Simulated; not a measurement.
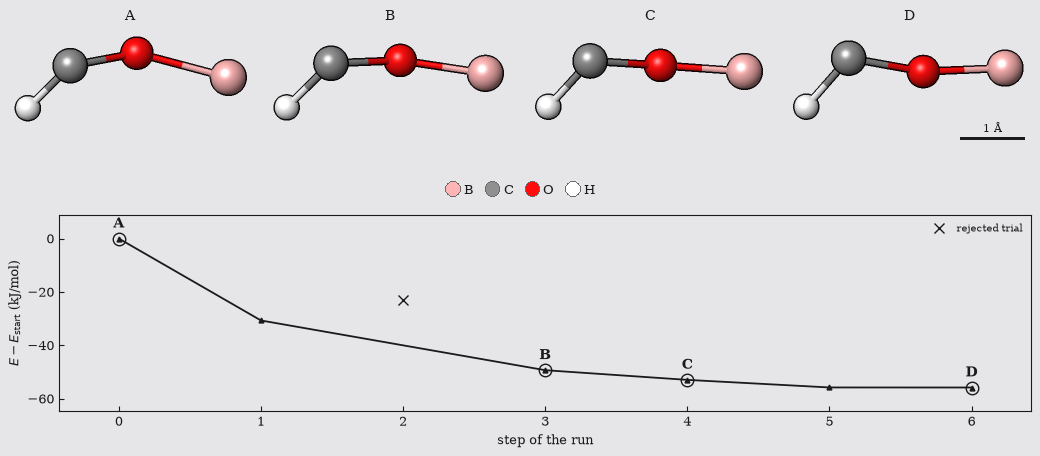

Frames of a relaxation of CHBO, marked on the history of the run. Style: ball-and-stick. Shown at a tilt.

Computed with an electronic-structure code, RKS PBE-D4/def2-SVP. Set-up: force threshold 0.03 eV/Å; at most 250 steps.

Question: Describe the path.

Answer: The energy falls by 55.8 kJ/mol in 5 accepted moves (6 points after the start). Largest force component: 3 eV/Å at the start, 0.0012 eV/Å at the end. The line search rejected the trial step at point 2 of the run, counted from 0. The O atom moves most after the best rigid fit: 0.33 Å. Largest moves by element: O 0.33 Å, B 0.17 Å, C 0.12 Å, H 0.05 Å. Among the contacts that change: B–O 1.500 → 1.336 Å, C–H 1.060 → 1.137 Å, C–O 1.276 → 1.321 Å. Among the angles between lasting bonds that change: B–O–C 143.8° → 164.4°, O–C–H 111.9° → 103.1°. Cost: 2.9 s on 2 threads of Intel Xeon Platinum 8488C, with other jobs on the host. From step 0 to 3: the O atom moves most (0.13 Å), energy −49.3 kJ/mol. From step 3 to 4: the O atom moves most (0.09 Å), energy −3.63 kJ/mol. From step 4 to 6: the O atom moves most (0.15 Å), energy −2.86 kJ/mol.

```
step  E − E(0), kJ/mol  largest force component, eV/Å      note
   0              0.00                         3.0477          
   1            -30.69                         2.3524          
   2            -22.95                         4.6494  rejected
   3            -49.32                         0.8010          
   4            -52.95                         0.4828          
   5            -55.79                         0.0368          
   6            -55.81                         0.0012
```
